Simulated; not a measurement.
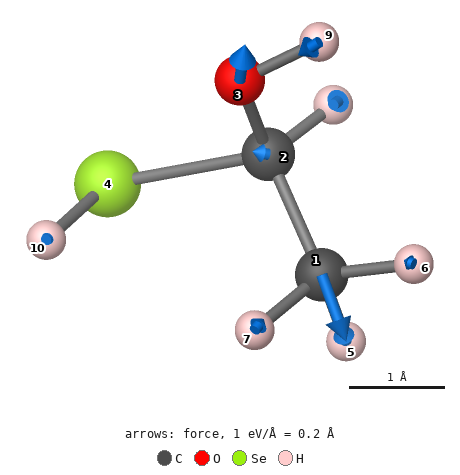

Starting geometry of C₂H₆OSe (coarse preliminary run) with the computed forces as blue arrows. The picture is a ball-and-stick view, seen at a tilt.

The start comes from a force field.

The calculation used an electronic-structure code, RKS PBE-D4/def2-SVP.

Input file:
```yaml
crystal:
  periodic: [false, false, false]
  atoms:
    - {symbol: C, position_ang: [-0.798900, 0.544200, -0.109900]}
    - {symbol: C, position_ang: [0.104700, -0.595900, 0.011700]}
    - {symbol: O, position_ang: [0.824200, -0.479600, 1.178700]}
    - {symbol: Se, position_ang: [1.400300, -0.628600, -1.512300]}
    - {symbol: H, position_ang: [-1.418700, 0.500500, -1.086900]}
    - {symbol: H, position_ang: [-1.564700, 0.609800, 0.724900]}
    - {symbol: H, position_ang: [-0.255100, 1.547200, -0.115600]}
    - {symbol: H, position_ang: [-0.434300, -1.525900, 0.005500]}
    - {symbol: H, position_ang: [0.257300, -0.720500, 1.980200]}
    - {symbol: H, position_ang: [1.968300, 0.697600, -1.073400]}
basis:
  gaussian: {orbitals: def2-SVP}
hamiltonian: {xc: pbe, dispersion: d4}
relax: {f_tol: 0.03, max_steps: 200}
```

Launched with:
```bash
dft run in.yaml --threads 4 --pin off --events-out ev --progress --plain --max-ram 10444MiB
```

> What follows when this structure is relaxed?

It isn't relaxed: the largest force vector, on C1, is 3.76 eV/Å. The final displacements follow the starting forces only in part (cosine between the two patterns 0.30). After 10 geometry steps the energy has fallen by 28.6 kJ/mol. The largest force component goes from 2.5 to 0.011 eV/Å. H9 moves most after the best rigid fit: 0.31 Å. By element the largest moves are H 0.31 Å, O 0.14 Å, C 0.05 Å, Se 0.05 Å. Near-neighbour distances that change, for instance: C1–C2 1.460 → 1.524 Å, C1–H5 1.158 → 1.107 Å, C2–H8 1.075 → 1.119 Å, C2–O3 1.376 → 1.410 Å. Bond angles that change, for instance: Se4–C2–H8 107.8° → 101.3°, C2–O3–H9 111.0° → 106.8°, C2–C1–H6 113.7° → 110.0°. Among other motions, groups turn about C2–O3 by about 30°.

The run behind this (10 atoms in its input) needed 11 s (wall time) on 4 threads of Arm Neoverse V2. The host was shared with other jobs. The program was a development build.
